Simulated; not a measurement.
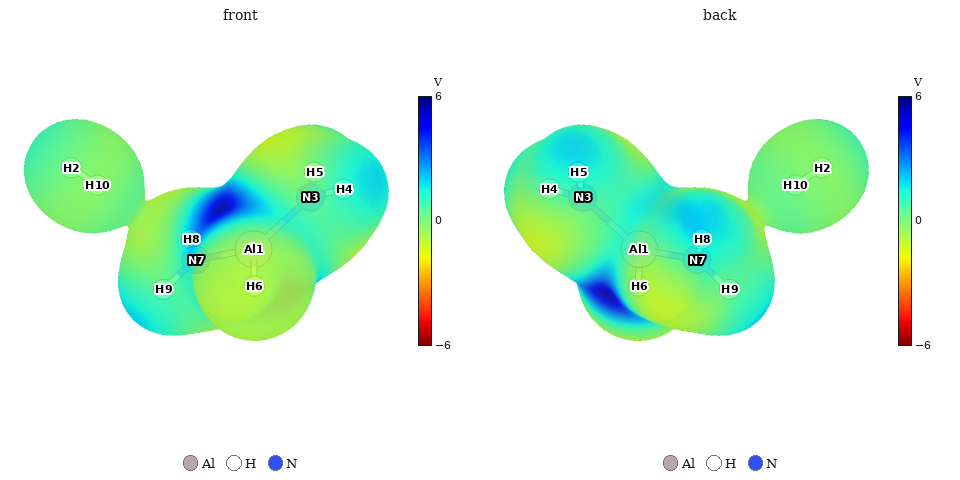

AlH5N2···H2. The molecular electrostatic potential painted on the density surface at 0.004 e/bohr³, seen from the front and from behind; red is negative and blue positive.

Computed with RHF/def2-SVP.

Input file:

```
crystal:
  periodic: [false, false, false]
  atoms:
    - { symbol: Al, position_ang: [0.09764, 0.645354, -0.423526] }
    - { symbol: H, position_ang: [0.040799, -0.130682, 2.227927] }
    - { symbol: "N", position_ang: [1.66917, -0.012899, -0.896671] }
    - { symbol: H, position_ang: [1.81014, -0.88671, -1.365811] }
    - { symbol: H, position_ang: [2.554232, 0.42207, -0.718934] }
    - { symbol: H, position_ang: [-1.238914, -0.083386, -0.820207] }
    - { symbol: "N", position_ang: [0.018083, 2.246612, 0.524478] }
    - { symbol: H, position_ang: [0.81513, 2.800991, 0.775585] }
    - { symbol: H, position_ang: [-0.821458, 2.782321, 0.639265] }
    - { symbol: H, position_ang: [0.004878, 0.561229, 2.050696] }
basis:
  gaussian: { orbitals: def2-SVP }
hamiltonian:
  xc: hf
relax:
  f_tol: 0.03
  max_steps: 50
output:
  orbitals: {}
```

Launched as:

```sh
dft run input.yaml --threads 2 --pin off --max-ram 3072MiB --backend cpu --events-out ev --progress --plain --runs-dir out
```

The fields are those of the run's last geometry, not of the input's.

**Describe the electrostatic potential map.**

The most negative region (about −1.2 V) lies over N3, the most positive (about +4.9 V) over Al1. N3 is a likely acceptor of a hydrogen bond.

Timing: the run behind this (10 atoms in its input) needed 13 s (wall time) on 2 threads of Arm Neoverse V1, with a peak memory of 0.14 GiB. The host was shared with other jobs. The program was a development build.
